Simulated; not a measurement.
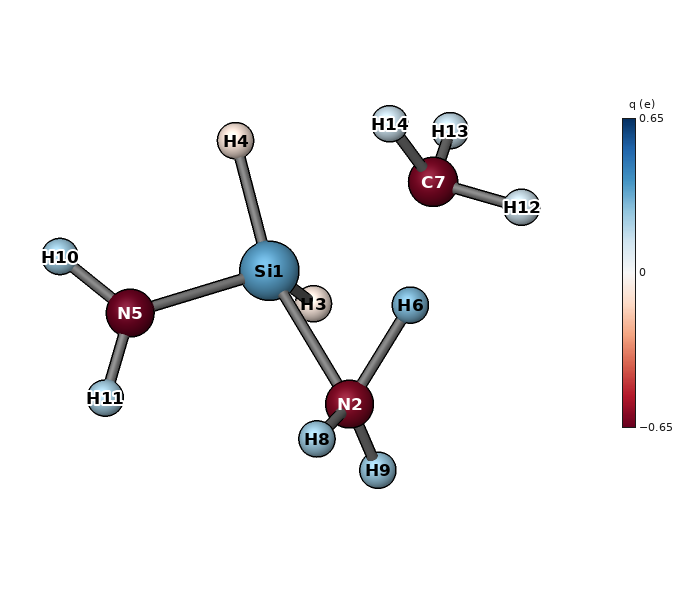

Atoms are coloured by their Mulliken charges. The geometry was computed by a saddle-point search with PBE0-D4/def2-TZVP. Properties computed with RKS PBE0-D4/def2-TZVP.

Give the Mulliken charges atom by atom.

```
atom  value (e)
 Si1       0.35
  N2      −0.60
  H3      −0.07
  H4      −0.08
  N5      −0.63
  H6       0.29
  C7      −0.62
  H8       0.24
  H9       0.25
 H10       0.23
 H11       0.22
 H12       0.13
 H13       0.15
 H14       0.14
```

Mulliken values depend strongly on the basis set and can even reverse the polarity of a bond.

The PBE0-D4/def2-TZVP vibrational analysis behind this (14 atoms in its input) needed 97 s of wall time on 8 threads of Arm Neoverse V1. The host was shared, so the time is rough. The program was a development build.
